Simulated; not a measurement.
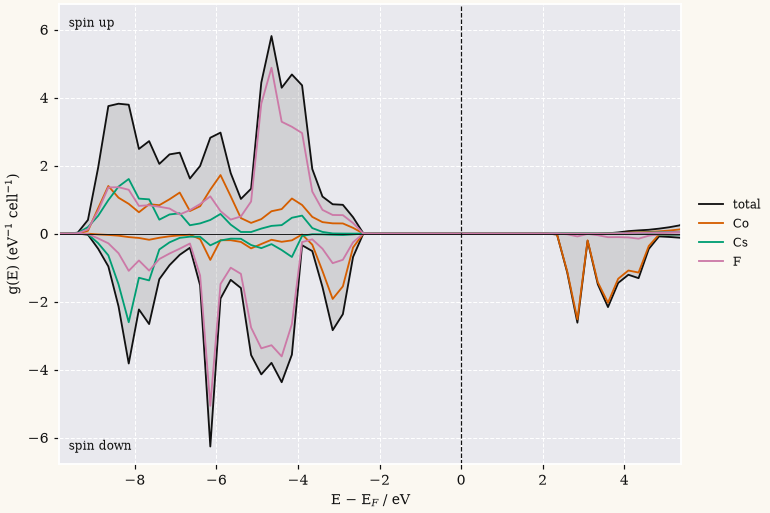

Density of states. Energies are counted from the Fermi level. The partial curves are projected on Löwdin-orthogonalised atomic shells. Spin-down states are drawn negative.

The material is CsCoF$_{3}$, space group Pm-3m (No. 221), 5 atoms in the cell, a structure borrowed from another compound.

Computed with an electronic-structure code: DFT with r2SCAN, PAW plane waves, Ueff = 4.49 eV on Co d, spin-polarised, 6×6×6 k mesh, 500 eV cutoff, Fermi-Dirac smearing of 0.1 eV.

Metal or insulator, going by the density of states?

There is a gap; over the k points computed it is 4.89 eV.

What do the unequal spin channels mean for the moment?

The two spin channels differ: the cell has a net moment of 3.0 μB, with spin up in the majority.

How wide is the upper valence band?

The upper group of valence states starts about 6.7 eV under the valence-band top (which lies at −2.5 eV on this axis), with a gap beneath it; it holds about 31 electrons a cell.

Which states form the band edges?

By projected weight, the top eV of the valence band is Co (55 %) and F (40 %); the bottom eV of the conduction band is Co almost alone.

Gaps of Fe, Co and Ni magnets come out somewhat low on these PAW datasets. The run kept no symmetry, so the electronic state (orbital or magnetic order) can be less symmetric than the lattice. The structure was built from a prototype or by substitution, so it need not be a known phase. The cell is at 9 GPa in this functional.

The run behind this (5 atoms in its input) took 3.5 min of wall time on one thread (processor not recorded). The program was a development build.
